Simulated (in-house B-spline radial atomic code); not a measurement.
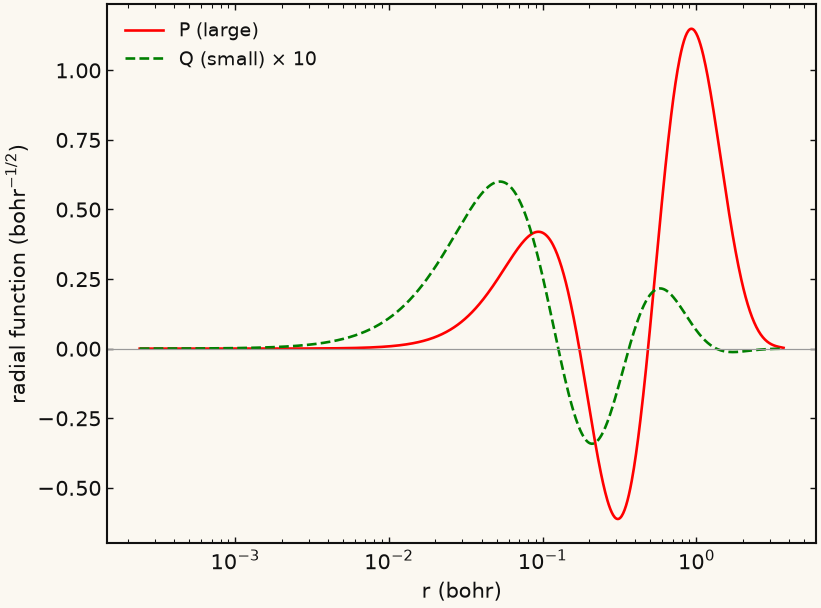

System: Po⁹⁺ (Z = 84, 75 electrons), configuration [Ne] 3s1 3p6 3d10 4s2 4p6 4d10 4f14 5s2 5p6 5d8 (open shells shared over both j by 2j + 1). All numbers are computed, not measured: Dirac-Hartree-Fock, average of configuration, Fermi nucleus, basis-set limit (an in-house B-spline radial code).

The plot shows the large and small radial components of the 5d3/2 spinor.

**Read the plot.**

The spinor has κ = 2: the large component has l = 2 and 2 radial nodes (r = 0.173 and 0.484 bohr), the small one has l = 1. The small component carries 0.050 % of the norm; ⟨r⟩ = 1.03 bohr and the eigenvalue is −175.9 eV.

The run behind this needed 1.9 s of wall time on one thread (processor not recorded).
